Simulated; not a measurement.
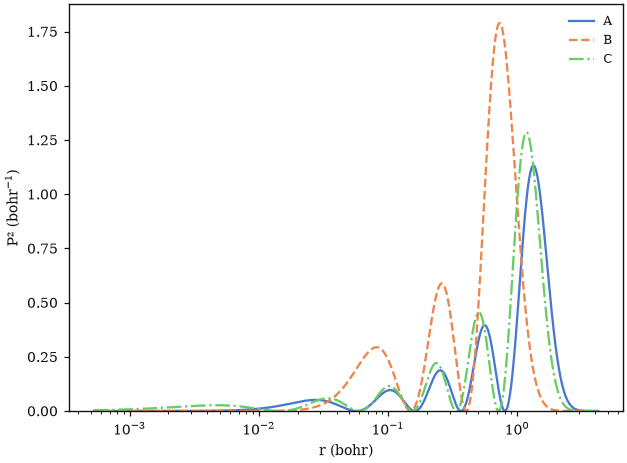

The Am¹¹⁺ ion in the configuration [Kr] 4d10 4f14 5s2 5p5 5d10 6s2 6p5 (high spin). All numbers are computed, not measured: scalar-relativistic Kohn-Sham, r2SCAN, spin-polarised, spherical densities, finite nucleus (the in-house radial solver).

The plot shows the radial probability densities P² of 5d up, 6s up and 6p up.

Which curve belongs to which orbital?

A is 6p up; B is 5d up; C is 6s up. 5d up: outer maximum at 0.730 bohr, ⟨r⟩ = 0.785 bohr, 2 nodes, eigenvalue −303.4 eV; 6s up: outer maximum at 1.18 bohr, ⟨r⟩ = 1.22 bohr, 5 nodes, eigenvalue −216.2 eV; 6p up: outer maximum at 1.33 bohr, ⟨r⟩ = 1.38 bohr, 4 nodes, eigenvalue −176.1 eV.

Run time: the run behind this took 0.44 s (wall time) on one thread (processor not recorded).
